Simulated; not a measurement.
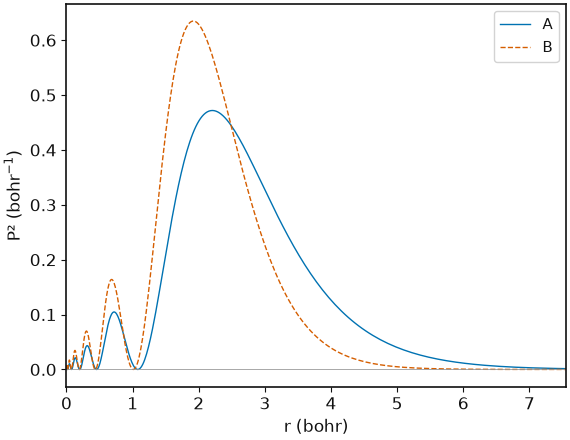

Two nuclei with the same 80 electrons, [Xe] 4f14 5d10 6s2, were computed: Hg; Pb²⁺. Method: scalar-relativistic Kohn-Sham, PBE, spin-polarised, spherical densities, finite nucleus; computed with the in-house radial solver.

The plot shows P² of the 6s up orbital in both runs (large components where relativistic).

### Assign A and B.

A is Hg (⟨r⟩ = 2.70 bohr, eigenvalue −6.81 eV); B is Pb²⁺ (⟨r⟩ = 2.18 bohr, eigenvalue −27.4 eV). The larger nuclear charge pulls the orbital in.

Of two timed runs behind this, the shorter needed 6.1 s of wall time and the longer 8.6 s, on one thread (processor not recorded).
